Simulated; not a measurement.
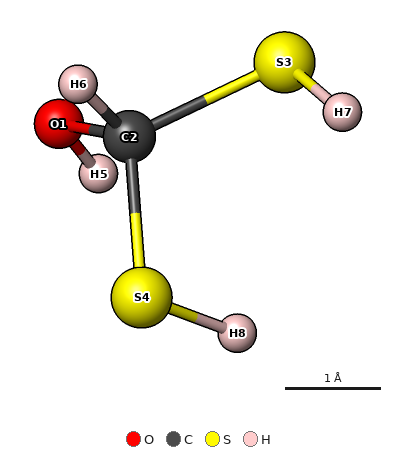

Fig. 1: The input geometry (ball-and-stick view, seen at a tilt; atoms are numbered from 1 in the order of the input). Bond lengths as drawn: C–H 1.09 Å, C–O 1.38 Å, C–S 1.82 to 1.83 Å, H–O 0.96 Å and H–S 1.34 Å.

## CH₄OS₂: single-point calculation

- system: CH₄OS₂
- method: RKS PBE-QIDH/LANL2DZ

The geometry comes from this level: PBE0-D4/def2-TZVP.

### Input
```yaml
crystal:
  periodic: [false, false, false]
  atoms:
    - {symbol: O, position_ang: [-0.507371, 1.273920, -0.838942]}
    - {symbol: C, position_ang: [0.177087, 0.515278, 0.095065]}
    - {symbol: S, position_ang: [1.257300, -0.656113, -0.805836]}
    - {symbol: S, position_ang: [-0.863114, -0.300604, 1.342323]}
    - {symbol: H, position_ang: [-1.109374, 0.698494, -1.323933]}
    - {symbol: H, position_ang: [0.791674, 1.215364, 0.661268]}
    - {symbol: H, position_ang: [1.536675, -1.449160, 0.239371]}
    - {symbol: H, position_ang: [-1.190577, -1.354379, 0.574985]}
basis:
  gaussian: {orbitals: LANL2DZ}
hamiltonian: {xc: {name: PBE-QIDH}}
```

Launched with:
```bash
dft run in.yaml --threads 2 --pin off --events-out ev --progress --plain --max-ram 4352MiB
```

### What the program printed
```
Error: [file] can't be read: No such file or directory (os error 2)
```

### What the run reported

- outcome: refused by the program
- hardware: 2 threads of Arm Neoverse V2, 23 GiB of memory available, shared host

### Diagnosis

A setting was made wrong on purpose: basis. The program refused the input: “[file] can't be read: No such file or directory (os error 2)”

The run behind this (8 atoms in its input) lasted 0.05 s of wall time on 2 threads of Arm Neoverse V2. The machine was shared with other jobs. The program was a development build.
